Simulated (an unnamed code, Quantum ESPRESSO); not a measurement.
# Work function of Ti(0001), 6 layers, part 2 of 6

Wanted: work functions and the surface dipole of Ti(0001), 6 layers at several levels, with their cost.

Quantum ESPRESSO 7.5; plane-wave DFT, PBE, GBRV ultrasoft pseudopotentials; cross-check by the unnamed code with PAW datasets.

So far. Step 2 (Relaxation with pw.x): The relaxation lowers the energy by 20 meV an atom. On the free atoms the largest force ends at 0.021 eV/Å.

## Step 3: Self-consistent run

One self-consistent run gives the Fermi level and the density from which pp.x builds the potential.

The input, scf.in:

```
&control
  prefix = 'scf'
  outdir = './out'
  pseudo_dir = './pseudo'
  calculation = 'scf'
  tprnfor = .true.
/
&system
  ibrav = 0
  nat = 6
  ntyp = 1
  ecutwfc = 40
  ecutrho = 200
  occupations = 'smearing'
  smearing = 'mv'
  degauss = 0.02
/
&electrons
  conv_thr = 1e-07
  mixing_beta = 0.4
  electron_maxstep = 120
  mixing_mode = 'local-TF'
/
ATOMIC_SPECIES
  Ti  47.8670  ti_pbe_v1.4.uspp.F.UPF
CELL_PARAMETERS angstrom
  2.95000000000000 0.00000000000000 0.00000000000000
  1.47500000000000 2.55477494116409 0.00000000000000
  0.00000000000000 0.00000000000000 27.71150000000000
ATOMIC_POSITIONS crystal
  Ti  0.666666666700 0.666666666700 0.293910159200
  Ti  0.000000000000 0.000000000000 0.372071779300
  Ti  0.666666666700 0.666666666700 0.457737762300
  Ti  0.000000000000 0.000000000000 0.542262237700
  Ti  0.666666666700 0.666666666700 0.627928220700
  Ti  0.000000000000 0.000000000000 0.706089840800
K_POINTS automatic
  12 12 1 0 0 0
```

Run with:

```bash
$ OMP_NUM_THREADS=1 mpirun -n 4 pw.x -nk 4 -in scf.in > scf.out
```

What it wrote:

```text
[banner, memory and clock lines left out]
Program PWSCF v.7.5 starts
[citation notice left out]

[...]
Message from routine setup:
[...]
bravais-lattice index     =            0
     lattice parameter (alat)  =       5.5747  a.u.
     unit-cell volume          =    1409.3904 (a.u.)^3
     number of atoms/cell      =            6
     number of atomic types    =            1
     number of electrons       =        72.00
     number of Kohn-Sham states=           43
     kinetic-energy cutoff     =      40.0000  Ry
     charge density cutoff     =     200.0000  Ry
     scf convergence threshold =      1.0E-07
     mixing beta               =       0.4000
     number of iterations used =            8  local-TF  mixing
     Exchange-correlation=  SLA  PW   PBX  PBC
                           (   1   4   3   4   0   0   0)

[...]
PseudoPot. # 1 for Ti read from file:
     ./pseudo/ti_pbe_v1.4.uspp.F.UPF
     Pseudo is Ultrasoft + core correction, Zval = 12.0
     Generated by new atomic code, or converted to UPF format
     Using radial grid of  851 points,  6 beta functions with:
                l(1) =   0
                l(2) =   0
                l(3) =   1
                l(4) =   1
                l(5) =   2
                l(6) =   2
     Q(r) pseudized with  6 coefficients,  rinner =    1.000   1.000   1.000
                                                       1.000   1.000

     atomic species   valence    mass     pseudopotential
     Ti               12.00    47.86700     Ti( 1.00)

     12 Sym. Ops., with inversion, found ( 6 have fractional translation)

[...]
number of k points=    19  Marzari-Vanderbilt smearing, width (Ry)=  0.0200
[...]
Dense  grid:    67483 G-vectors     FFT dimensions: (  27,  27, 240)

     Smooth grid:    48271 G-vectors     FFT dimensions: (  24,  24, 216)

     Check: negative core charge=   -0.000005

     Initial potential from superposition of free atoms

     starting charge      65.9997, renormalised to      72.0000

     negative rho (up, down):  1.468E-02 0.000E+00
     Starting wfcs are   60 randomized atomic wfcs

     Self-consistent Calculation

     iteration #  1     ecut=    40.00 Ry     beta= 0.40
     Davidson diagonalization with overlap
     ethr =  1.00E-02,  avg # of iterations =  5.4

     negative rho (up, down):  1.722E-02 0.000E+00

     total energy              =    -715.73073017 Ry
     estimated scf accuracy    <       3.91052696 Ry

     iteration #  2     ecut=    40.00 Ry     beta= 0.40
[...]
negative rho (up, down):  2.998E-02 0.000E+00

[...]
total energy              =    -714.90896059 Ry
     estimated scf accuracy    <       1.67073918 Ry

     iteration #  3     ecut=    40.00 Ry     beta= 0.40
[...]
negative rho (up, down):  2.561E-02 0.000E+00

[...]
total energy              =    -715.34811215 Ry
     estimated scf accuracy    <       0.06911457 Ry

     iteration #  4     ecut=    40.00 Ry     beta= 0.40
[...]
negative rho (up, down):  2.469E-02 0.000E+00

[...]
total energy              =    -715.36784867 Ry
     estimated scf accuracy    <       0.00792079 Ry

     iteration #  5     ecut=    40.00 Ry     beta= 0.40
[...]
negative rho (up, down):  2.282E-02 0.000E+00

[...]
total energy              =    -715.36900860 Ry
     estimated scf accuracy    <       0.00286115 Ry

     iteration #  6     ecut=    40.00 Ry     beta= 0.40
[...]
negative rho (up, down):  2.063E-02 0.000E+00

[...]
total energy              =    -715.36923013 Ry
     estimated scf accuracy    <       0.00135552 Ry

[...]
iteration # 14     ecut=    40.00 Ry     beta= 0.40
[...]
negative rho (up, down):  9.756E-03 0.000E+00

[...]
total energy              =    -715.36852221 Ry
     estimated scf accuracy    <       0.00000277 Ry

     iteration # 15     ecut=    40.00 Ry     beta= 0.40
[...]
negative rho (up, down):  9.739E-03 0.000E+00

[...]
total energy              =    -715.36852265 Ry
     estimated scf accuracy    <       0.00000023 Ry

     iteration # 16     ecut=    40.00 Ry     beta= 0.40
[...]
negative rho (up, down):  9.727E-03 0.000E+00

[...]
total energy              =    -715.36852274 Ry
     estimated scf accuracy    <       0.00000035 Ry

     iteration # 17     ecut=    40.00 Ry     beta= 0.40
[...]
negative rho (up, down):  9.721E-03 0.000E+00

[...]
End of self-consistent calculation

          k = 0.0000 0.0000 0.0000 (  6093 PWs)   bands (ev):

   -52.2837 -52.2834 -52.2110 -52.1512 -52.0599 -52.0561 -28.8181 -28.7806
   -28.6502 -28.4109 -28.2561 -28.2561 -28.2560 -28.2560 -28.1892 -28.1783
   -28.1783 -28.1337 -28.1337 -28.1301 -28.0664 -28.0664 -28.0635 -28.0635
    -1.3533  -0.8494  -0.0654   0.8237   1.5173   1.8803   4.3905   4.4135
     4.9184   4.9215   5.2146   5.2146   5.2240   5.2241   5.2491   5.3119
     5.3124   5.3196   5.3196

          k = 0.0000 0.0962 0.0000 (  6073 PWs)   bands (ev):

   -52.2782 -52.2779 -52.2053 -52.1472 -52.0565 -52.0529 -28.8056 -28.7716
   -28.6470 -28.4206 -28.2980 -28.2878 -28.2644 -28.2642 -28.2058 -28.1973
   -28.1870 -28.1448 -28.1399 -28.1301 -28.0906 -28.0901 -28.0718 -28.0686
    -1.1633  -0.6646   0.1116   0.9933   1.6833   2.0373   4.3104   4.3322
     4.7323   4.8195   4.9284   5.1090   5.1292   5.3076   5.3177   5.3322
     5.3441   5.3960   5.4477

[...]
the Fermi energy is     4.6035 ev

!    total energy              =    -715.36852267 Ry
     estimated scf accuracy    <       0.00000009 Ry
     smearing contrib. (-TS)   =      -0.00257797 Ry
     internal energy E=F+TS    =    -715.36594470 Ry

     The total energy is F=E-TS. E is the sum of the following terms:
     one-electron contribution =   -5639.84090492 Ry
     hartree contribution      =    2820.60384094 Ry
     xc contribution           =    -108.10008822 Ry
     ewald contribution        =    2211.97120750 Ry

     convergence has been achieved in  17 iterations

     negative rho (up, down):  9.721E-03 0.000E+00

     Forces acting on atoms (cartesian axes, Ry/au):

     atom    1 type  1   force =     0.00000000    0.00000000    0.00063878
     atom    2 type  1   force =     0.00000000    0.00000000   -0.00083156
     atom    3 type  1   force =     0.00000000    0.00000000    0.00724888
     atom    4 type  1   force =     0.00000000    0.00000000   -0.00724888
     atom    5 type  1   force =     0.00000000    0.00000000    0.00083156
     atom    6 type  1   force =     0.00000000    0.00000000   -0.00063878

     Total force =     0.010358     Total SCF correction =     0.000563

[...]
```

Numbers from this step:

- Fermi energy: 4.604 eV

The run needed 17 iterations to bring the estimated error under 1e-07 Ry; the largest force on any atom, held or free, is 0.19 eV/Å.

## Step 4: Potential by pp.x

plot_num = 11 writes the bare and Hartree potential. It leaves out exchange and correlation, which fade slowly, so it flattens close to the surface.

The input, pot.in:

```
&inputpp
  prefix = 'scf'
  outdir = './out'
  filplot = 'pot.dat'
  plot_num = 11
/
```

Run with:

```bash
$ OMP_NUM_THREADS=1 mpirun -n 4 pp.x -in pot.in > pot.out
```

What it wrote:

```text
[banner, memory and clock lines left out]
Program POST-PROC v.7.5 starts

          URL

     ./out/scf.save/

     IMPORTANT: XC functional enforced from input :
     Exchange-correlation= PBE
                           (   1   4   3   4   0   0   0)
     Any further DFT definition will be discarded
     Please, verify this is what you really want

     Check: negative core charge=   -0.000005

     negative rho (up, down):  9.721E-03 0.000E+00

     Calling punch_plot, plot_num =  11
     Writing data to file  pot.dat
     Message from routine chdens:
     namelist plot not found or invalid, exiting
```

Read from the output:

```
work function of the upper face                                       : 4.412 eV
slope of the potential above                                          : 0.001296 eV/Å
upper vacuum line continued to the top atoms, over the Fermi level    : 4.405 eV
work function of the lower face                                       : 4.412 eV
slope of the potential below                                          : -9.62e-4 eV/Å
lower vacuum line continued to the bottom atoms, over the Fermi level : 4.407 eV
```

The potential energy, planar mean oscillates, so the rows of the table below give means over windows of 2.31 Å about each position, cut where the curve ends. Its maxima inside the range that stand out by 2 % of the span (Å: eV): 9.2: -1.36, 11.5: -0.267, 13.9: -0.415, 16.2: -0.267, 18.5: -1.36. Its minima: 8.1: -19.4, 10.3: -19.3, 12.7: -19.3, 15.0: -19.3, 17.4: -19.3, 19.6: -19.4.

Electrostatic potential energy of an electron; zero at the Fermi level. Table of potential energy, planar mean by z; means over each step:

```
z (Å)  potential energy, planar mean (eV)
 1.16                                4.41
 3.46                                4.41
 5.77                                3.70
 8.08                               -9.00
10.39                               -8.85
12.70                               -8.81
15.01                               -8.81
17.32                               -8.85
19.63                               -8.99
21.94                                3.71
24.25                                4.41
26.56                                4.41
```

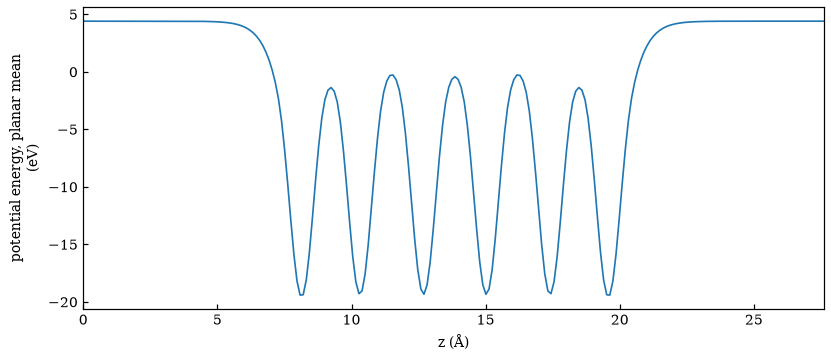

Potential energy, planar mean against z.

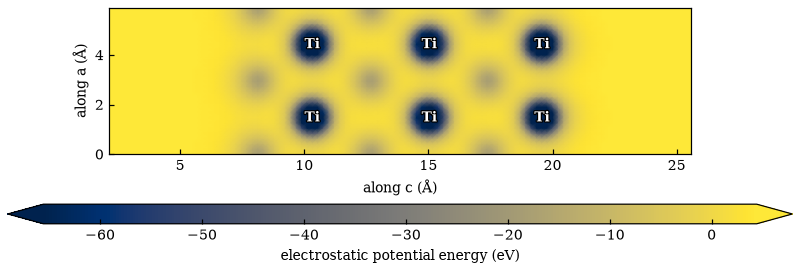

Electrostatic potential energy in the ca plane at fractional y = 0.000, with atoms of Ti within 0.2 Å of it. With pseudopotentials it is smooth inside the atoms' cores, unlike the true potential. The map starts off the cell's origin, so that atoms lie inside it. The far vacuum is left out of the map.

The vacuum is flat to 1.3 meV/Å, so its level is well defined. Inside the slab the curve depends on the local part of the pseudopotentials; only the vacuum level has a meaning of its own.

## Step 5: Planar and running averages

average.x takes the planar mean and smooths it over a window of one repeat.

The input, avg.in:

```
1
pot.dat
1.0
473
3
4.4263055017
```

Run with:

```bash
$ OMP_NUM_THREADS=1 average.x < avg.in > avg.out
```

What it wrote:

```text
[banner, memory and clock lines left out]
Program AVERAGE v.7.5 starts

          URL

     Reading header from file  pot.dat
     Reading data from file  pot.dat
     Output written to file avg.dat

[...]
```

Read from the output:

```
average.x's running mean inside the slab, on the run's own zero                  : -4.029 eV
mean potential by an exact Fourier window inside the slab, on the run's own zero : -4.032 eV
```

The potential energy (planar mean) oscillates, so the rows of the table below give means over windows of 2.31 Å about each position, cut where the curve ends. Its maxima inside the range that stand out by 2 % of the span (Å: eV): 9.2: -1.37, 11.5: -0.233, 13.9: -0.430, 16.2: -0.233, 18.5: -1.37. Its minima: 8.1: -19.4, 10.3: -19.3, 12.7: -19.3, 15.0: -19.3, 17.4: -19.3, 19.6: -19.6.

Electrostatic potential energy of an electron; zero at the Fermi level; window 2.3423 Å. Table of potential energy by z; means over each step:

```
z (Å)  planar mean (eV)  running mean (eV)
 1.16              4.41               4.41
 3.46              4.41               4.40
 5.77              3.70               2.88
 8.08             -9.00              -8.21
10.39             -8.85              -8.98
12.70             -8.81              -8.64
15.01             -8.81              -8.64
17.32             -8.85              -8.99
19.63             -8.99              -8.19
21.94              3.71               2.90
24.25              4.41               4.40
26.56              4.41               4.41
```

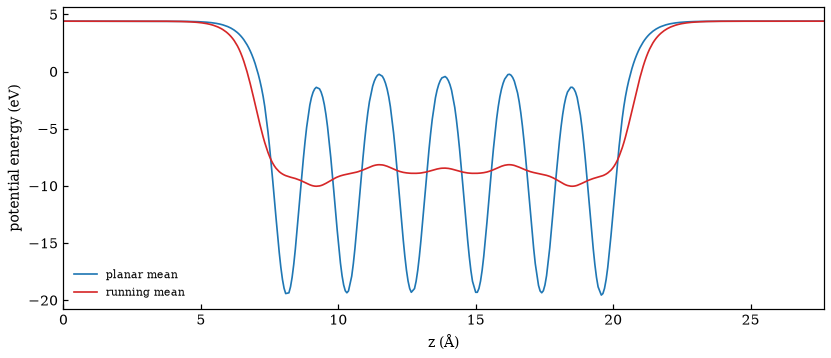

Potential energy, plotted against z.

Where the running mean is not flat inside, average.x's window, rounded to the grid, doesn't match the spacings there.

## Step 6: Density by pp.x

The density shows how far the electrons spill into the vacuum.

The input, rho.in:

```
&inputpp
  prefix = 'scf'
  outdir = './out'
  filplot = 'rho.dat'
  plot_num = 0
/
```

Run with:

```bash
$ OMP_NUM_THREADS=1 mpirun -n 4 pp.x -in rho.in > rho.out
```

What it wrote:

```text
[banner, memory and clock lines left out]
Program POST-PROC v.7.5 starts

          URL

     ./out/scf.save/

     IMPORTANT: XC functional enforced from input :
     Exchange-correlation= PBE
                           (   1   4   3   4   0   0   0)
     Any further DFT definition will be discarded
     Please, verify this is what you really want

     Check: negative core charge=   -0.000005

     negative rho (up, down):  9.721E-03 0.000E+00

     Calling punch_plot, plot_num =   0
     Writing data to file  rho.dat
     Message from routine chdens:
     namelist plot not found or invalid, exiting
```

This step gave:

* electrons by integration: 72.00 e

The valence density, planar mean oscillates, so the rows of the table below give means over windows of 2 Å about each position, cut where the curve ends. Its maxima inside the range that stand out by 2 % of the span (Å: e/Å³): 8.2: 1.41, 10.3: 1.40, 12.7: 1.41, 15.0: 1.41, 17.4: 1.40, 19.5: 1.41. Its minima: 9.2: 0.227, 11.5: 0.183, 13.9: 0.187, 16.2: 0.183, 18.5: 0.227.

Mean over planes. Table of valence density, planar mean by z; means over each step:

```
z (Å)  valence density, planar mean (e/Å³)
    2                               4.5e-6
    4                               3.5e-4
    6                               0.0211
    8                                0.747
   10                                0.767
   12                                0.665
   14                                0.567
   16                                0.560
   18                                0.735
   20                                0.701
   22                               0.0122
   24                               1.9e-4
   26                               2.5e-6
```

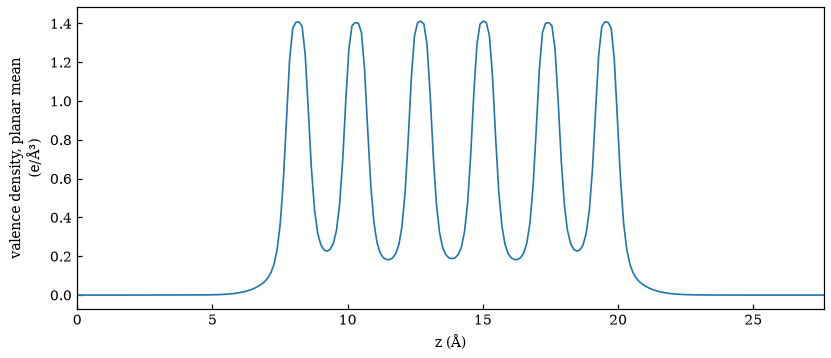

Valence density, planar mean, plotted against z.

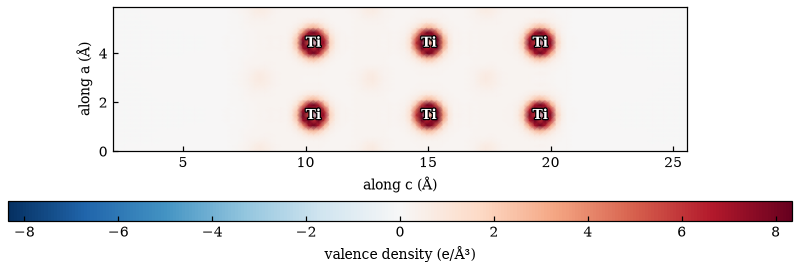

Valence density in the ca plane at fractional y = 0.000, with atoms of Ti within 0.2 Å of it. It is the smooth field of the valence electrons, not physical close to the nuclei. The map starts off the cell's origin, so that atoms lie inside it. The far vacuum is left out of the map.

The density integrates to 72.000 electrons, as the 72 of the input ask.

(Continued in part 3 of 6.)

[Logs are printed without paths, hosts, clocks, repeated set-up lines and the standing remarks that a program may print on its own settings, such as how far it seeks lower states.]

[Hosts, paths, dates, database ids (printed as entryN), source tags and the programs' standing remarks are cut or masked in the printed files.]

[Maps of the electrostatic potential energy from the unnamed code leave out the sawtooth potential of an applied field or a dipole correction, so their vacuum need not be flat; planar profiles and work functions include it.]
